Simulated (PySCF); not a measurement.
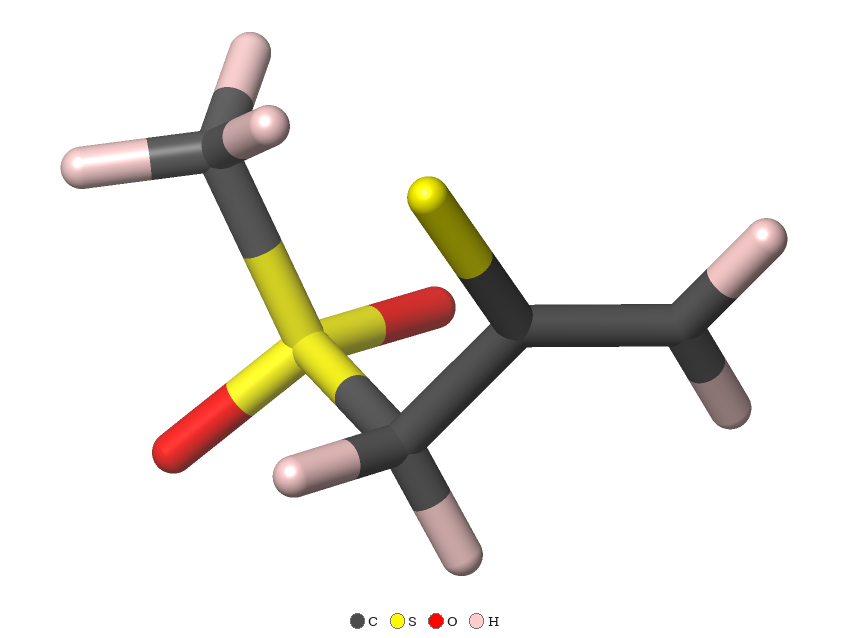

State: charge −1, singlet. Computed geometry: GFN2-xTB optimisation. No frequency run is at hand to confirm it as a minimum. Properties computed with ωB97X-D/def2-SVPD, gas phase (PySCF 2.14.0).

Predict the main results.

The species is C4H7O2S2(-).
- HOMO energy (Kohn–Sham orbital): −2.81 eV
- mean static polarisability: 112.8 bohr³

Run time: the TDDFT wB97X-D/def2-SVPD run behind this (15 atoms in its input) took 37 s on one thread (processor not recorded).
